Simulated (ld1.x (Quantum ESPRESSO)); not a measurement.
# Pseudopotential generation, with input and output: Fr

System: francium (Fr, Z = 87), core [Xe] 4f14 5d10, reference valence 6s2 6p6 7s1 7p0, valence charge 9.
Method: PAW potential, PBEsol, scalar-relativistic, made with ld1.x (Quantum ESPRESSO) 7.5.

### Input file
```
 &input
   title='Fr', zed=87., rel=1, dft='PBESOL', iswitch=3,
   config='[Rn] 6d-2 7s1 7p0',
   nld=3, rlderiv=4.70, eminld=-4.0, emaxld=5.0, deld=0.02
 /
 &inputp
   pseudotype=3, lpaw=.true., tm=.true., lloc=-1, rcloc=2.90,
   nlcc=.true., new_core_ps=.true., rcore=2.75,
   which_augfun='PSQ', rmatch_augfun=2.15,
   file_pseudopw='Fr.UPF', file_wfcaegen='ae.wfc', file_wfcncgen='nc.wfc', file_beta='beta', file_chi='chi', file_wfcusgen='us.wfc'
 /
6
6S  1  0   2.00   0.00  2.25  2.95  0.0
7S  2  0   1.00   0.00  2.25  2.95  0.0
6P  2  1   6.00   0.00  3.30  4.35  0.0
7P  3  1   0.00   0.00  3.30  4.35  0.0
6D  3  2  -2.00   0.05  3.40  3.65  0.0
6D  3  2  -2.00   2.05  3.40  3.65  0.0
 &test
   configts(1)='6s2 6p6 7s1 7p0'
 /
```

Command:
```bash
ld1.x < Fr.in > Fr.out
```

### Output
```
     Program LD1 v.7.5
     --------------------------- All-electron run ----------------------------

     Fr
     scalar relativistic calculation

     atomic number is 87.00
     dft =PBESOL   lsd =0 sic =0 latt =0  beta=0.20 tr2=1.0E-14
     Exchange-correlation= PBESOL
                           (   1   4  10   8   0   0   0)
     mesh =1287 r(mesh) = 100.39294 a.u. xmin = -7.00 dx = 0.01250
     1 Ry =  13.60569312 eV, c = 137.03599908

     n l     nl                  e(Ry)          e(Ha)          e(eV)
     1 0     1S 1( 2.00)     -7451.7840     -3725.8920   -101386.6864
     2 0     2S 1( 2.00)     -1363.2261      -681.6130    -18547.6355
     2 1     2P 1( 6.00)     -1151.9427      -575.9714    -15672.9794
     3 0     3S 1( 2.00)      -336.2541      -168.1271     -4574.9704
     3 1     3P 1( 6.00)      -276.7403      -138.3701     -3765.2434
     4 0     4S 1( 2.00)       -81.3250       -40.6625     -1106.4828
     4 1     4P 1( 6.00)       -61.8541       -30.9270      -841.5672
     3 2     3D 1(10.00)      -220.7586      -110.3793     -3003.5732
     5 0     5S 1( 2.00)       -16.3012        -8.1506      -221.7893
     5 1     5P 1( 6.00)       -10.5473        -5.2736      -143.5033
     4 2     4D 1(10.00)       -40.8050       -20.4025      -555.1806
     6 0     6S 1( 2.00)        -2.0971        -1.0486       -28.5326
     5 2     5D 1(10.00)        -4.2346        -2.1173       -57.6147
     4 3     4F 1(14.00)       -17.9501        -8.9751      -244.2237
     6 1     6P 1( 6.00)        -0.8999        -0.4500       -12.2441
     7 0     7S 1( 1.00)        -0.1595        -0.0797        -2.1695
     7 1     7P 1( 0.00)        -0.0427        -0.0213        -0.5806

     final scf error:  6.4E-15 reached in  26 iterations

     Etot =  -48504.842411 Ry,  -24252.421205 Ha, -659942.000817 eV

     Ekin =   55887.821565 Ry,   27943.910782 Ha,  760392.549519 eV
     Encl = -121898.594603 Ry,  -60949.297302 Ha,-1658514.870294 eV
     Eh   =   18349.376926 Ry,    9174.688463 Ha,  249655.991458 eV
     Exc  =    -843.446298 Ry,    -421.723149 Ha,  -11475.671500 eV

     normalization and overlap integrals

     s(1S/1S) =  1.000000  <r> =   0.0148  <r2> =    0.0003  r(max) =   0.0090
     s(2S/2S) =  1.000000  <r> =   0.0622  <r2> =    0.0046  r(max) =   0.0528
     s(2P/2P) =  1.000000  <r> =   0.0572  <r2> =    0.0040  r(max) =   0.0443
     s(3S/3S) =  1.000000  <r> =   0.1605  <r2> =    0.0295  r(max) =   0.1491
     s(3P/3P) =  1.000000  <r> =   0.1635  <r2> =    0.0310  r(max) =   0.1491
     s(4S/4S) =  1.000000  <r> =   0.3502  <r2> =    0.1383  r(max) =   0.3317
     s(4P/4P) =  1.000000  <r> =   0.3752  <r2> =    0.1598  r(max) =   0.3531
     s(3D/3D) =  1.000000  <r> =   0.1484  <r2> =    0.0258  r(max) =   0.1220
     s(5S/5S) =  1.000000  <r> =   0.7495  <r2> =    0.6281  r(max) =   0.7023
     s(5P/5P) =  1.000000  <r> =   0.8475  <r2> =    0.8071  r(max) =   0.7859
     s(4D/4D) =  1.000000  <r> =   0.3915  <r2> =    0.1765  r(max) =   0.3576
     s(6S/6S) =  1.000000  <r> =   1.7607  <r2> =    3.4774  r(max) =   1.5826
     s(5D/5D) =  1.000000  <r> =   1.0345  <r2> =    1.2223  r(max) =   0.9018
     s(4F/4F) =  1.000000  <r> =   0.3972  <r2> =    0.1864  r(max) =   0.3156
     s(6P/6P) =  1.000000  <r> =   2.2575  <r2> =    5.7904  r(max) =   1.9330
     s(7S/7S) =  1.000000  <r> =   5.4863  <r2> =   34.3254  r(max) =   4.5795
     s(7P/7P) =  1.000000  <r> =   8.4940  <r2> =   83.0219  r(max) =   6.9178

     ------------------------ End of All-electron run ------------------------

     --------------------- Generating PAW atomic setup --------------------

      Generating local potential from pseudized AE potential:
      Matching radius rcloc =   2.9000

      Local pseudo, rcloc= 2.884 Estimated cut-off energy=     3.03 Ry

      Computing core charge for nlcc:

       r > 2.78 : true rho core
      Core charge pseudized with two Bessel functions
      Integrated core pseudo-charge :   0.92
      Wfc-us  6S rcutus= 2.957  Estimated cut-off energy=     6.40 Ry
      Wfc-us  7S rcutus= 2.957  Estimated cut-off energy=    12.94 Ry
      Wfc-us  6P rcutus= 4.302  Estimated cut-off energy=     4.75 Ry
      Wfc-us  7P rcutus= 4.302  Estimated cut-off energy=     8.90 Ry
      Wfc-us  6D rcutus= 3.611  Estimated cut-off energy=     8.54 Ry
      Wfc-us  6D rcutus= 3.611  Estimated cut-off energy=    16.54 Ry

     Required augmentation: PSQ   radius:    2.150000

     Q pseudized with Bessel functions
     Expected ecutrho=      82.0556 due to l1=  2   l2=  2

 %%%%%%%%%%%%%%%%%%%%%%%%%%%%%%%%%%%%%%%%%%%%%%%%%%%%%%%%%%%%%%%%%%%%%%%%%%%%%%
     Error in routine new_paw_hamiltonian (1):
     negative rho
 %%%%%%%%%%%%%%%%%%%%%%%%%%%%%%%%%%%%%%%%%%%%%%%%%%%%%%%%%%%%%%%%%%%%%%%%%%%%%%

     stopping ...
```

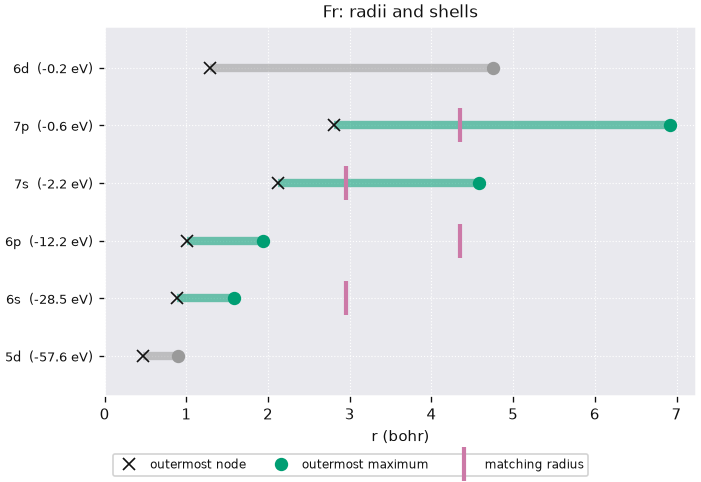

*Outer shells of the all-electron reference atom: each bar runs from the outermost node (or the nucleus) to the outermost maximum of u(r); the tick is the radius chosen for the pseudo-wave. Shells without a tick have no pseudo-wave of their own. Levels, nodes and maxima are from ld1.x, scalar-relativistic.*

- Radii against the shells: 6s: 2.95 bohr, outside the maximum; 6p: 4.35 bohr, outside the maximum; 7s: 2.95 bohr, between node and maximum; 7p: 4.35 bohr, between node and maximum.

### What the run reported

| quantity | value |
| --- | --- |
| outcome | ended with an error |
| hardware | 1 CPU thread, shared host |

### What went wrong

The generator stopped with the message “new_paw_hamiltonian: negative rho”. In words: the spherical valence density built from the smooth waves and the augmentation charge turned negative at some radius.

Timing: the run behind this lasted 0.2 s of wall time on one thread (processor not recorded).
